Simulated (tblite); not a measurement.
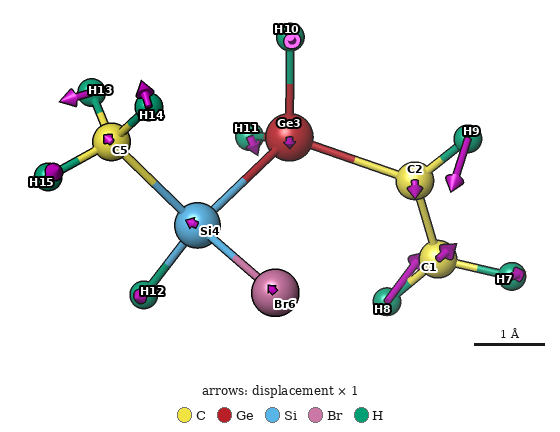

This is a relaxation of C3H9BrGeSi. The starting structure is drawn; purple arrows show the displacements, at their true length. The two geometries are superimposed by the best rigid fit.

A ball-and-stick model, seen at a tilt.

These are results of tblite 0.8.0, GFN2-xTB geometry optimisation, gas phase, not measurements. 

Question: Describe the change and its energy.

Answer: H8 moves most after the best rigid fit: 1.14 Å. By element the largest moves are H 1.14 Å, C 0.43 Å, Si 0.20 Å, Ge 0.19 Å, Br 0.16 Å. Some distances before and after: Ge3–Si4 2.305 → 2.347 Å, C5–H13 1.123 → 1.087 Å, Ge3–H10 1.542 → 1.511 Å, C2–Ge3 1.918 → 1.949 Å. Bond angles that change, for instance: Br6–Si4–H12 110.7° → 102.7°, Ge3–Si4–C5 105.5° → 113.3°, C2–C1–H7 115.1° → 122.6°. Among other motions, groups turn about C2–Ge3 by about 45°, Si4–C5 by about 20°. Over 153 geometry steps the energy falls by 0.303 eV. Cost: 3.4 s on 1 thread of Intel(R) Xeon(R) Processor @ 2.50GHz (shared host).
